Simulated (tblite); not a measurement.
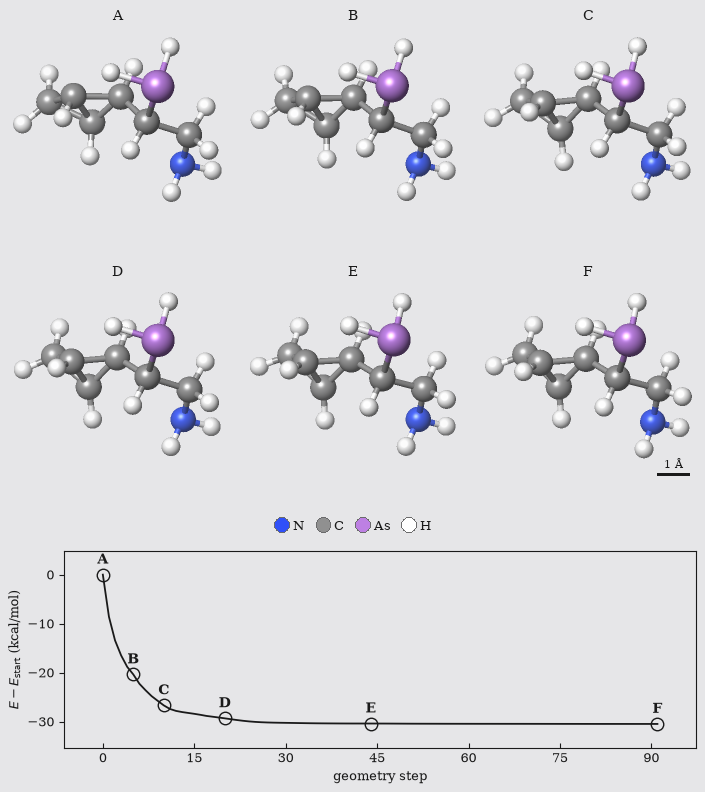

Frames of a relaxation of C$_{6}$H$_{12}$AsN, marked on the history of the run. A ball-and-stick model, seen from a free direction.

All numbers below come from tblite, GFN2-xTB geometry optimisation, gas phase. 

> Describe the path.

The largest move after the best rigid fit is that of an H atom, 0.55 Å. By element the largest moves are H 0.55 Å, C 0.39 Å, As 0.10 Å, N 0.09 Å. Near-neighbour distances that change, for instance: As–H 1.572 → 1.503 Å, C–C 1.536 → 1.484 Å, H–N 1.057 → 1.014 Å, C–H 1.105 → 1.068 Å. Bond angles that change, for instance: C–C–H 107.9° → 134.1°, C–C–H 109.1° → 135.0°, C–C–H 112.0° → 131.7°. After 91 geometry steps the energy has fallen by 30.5 kcal/mol. Cost: 1.1 s on 1 thread of Arm Neoverse N1, on a shared host. From step 0 to 5: an H atom moves most (0.17 Å), energy −20.4 kcal/mol. From step 5 to 10: an H atom moves most (0.20 Å), energy −6.32 kcal/mol. From step 10 to 20: an H atom moves most (0.20 Å), energy −2.64 kcal/mol. From step 20 to 44: an H atom moves most (0.15 Å), energy −1.06 kcal/mol. From step 44 to 91: an H atom moves most (0.19 Å), energy −0.08 kcal/mol.
